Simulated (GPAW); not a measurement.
C2H3AlS: calculation of the molecule and its ions

C2H3AlS, SMILES [SH][Al]1[CH]=[CH]1, computed with PBE/real-space grid, scalar-relativistic datasets (GPAW 26.7.0).

The geometry comes from this level: GFN2-xTB.

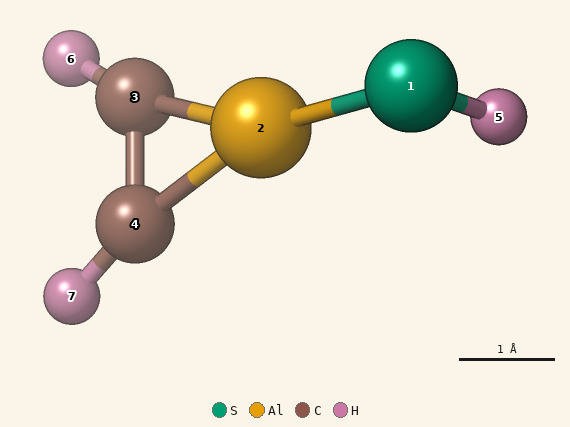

**Figure 1.** The structure (ball-and-stick view, seen at a tilt; atoms are numbered from 1 in the order of the input). Sticks mark near contacts. Bond lengths as drawn: Al–C 1.92 Å, Al–S 2.20 Å, C–C 1.39 Å, C–H 1.09 Å and H–S 1.34 Å.

### Results in brief

- outcome: converged
- ionisation energy: 8.32 eV
- hardware: 1 thread of Arm Neoverse V1, 24 GiB of memory available, shared host
- wall time: 95 s
- peak memory: 1.3 GiB

### The input (run.py)
```python
from ase import Atoms
from gpaw import GPAW

mol = Atoms(["S", "Al", "C", "C", "H", "H", "H"],
    positions=[[ -1.726650,   1.699620,  -1.506590],
               [ -0.311670,   0.469380,  -0.364040],
               [  0.722220,  -0.141900,   1.132220],
               [  1.039020,  -0.849050,  -0.022920],
               [ -2.685850,   0.794560,  -1.276750],
               [  1.183970,  -0.322460,   2.104510],
               [  1.778950,  -1.650150,  -0.066430]])
mol.center(vacuum=4.5)

energies = {}
for name, charge, unpaired in [("neutral", 0, 0), ("oxidised", 1, 1)]:
    mol.set_initial_magnetic_moments([unpaired / len(mol)] * len(mol))
    dft = GPAW(mode="fd",
               xc="PBE",
               charge=charge,
               occupations={"name": "fermi-dirac", "width": 0.0, "fixmagmom": unpaired > 0},
               h=0.18,
               symmetry="off",
               maxiter=100,
               txt=f'{name}.txt')
    mol.calc = dft
    energies[name] = mol.get_potential_energy()
    print(f'{name:10} {energies[name]:12.5f} eV')

ip = energies["oxidised"] - energies["neutral"]
print(f"Vertical IP             {ip:.3f} eV")
```

Command:
```bash
OMP_NUM_THREADS=1 python run.py
```

### What the program printed
```
neutral       -33.83523 eV
oxidised      -25.51161 eV
Vertical IP             8.324 eV
```
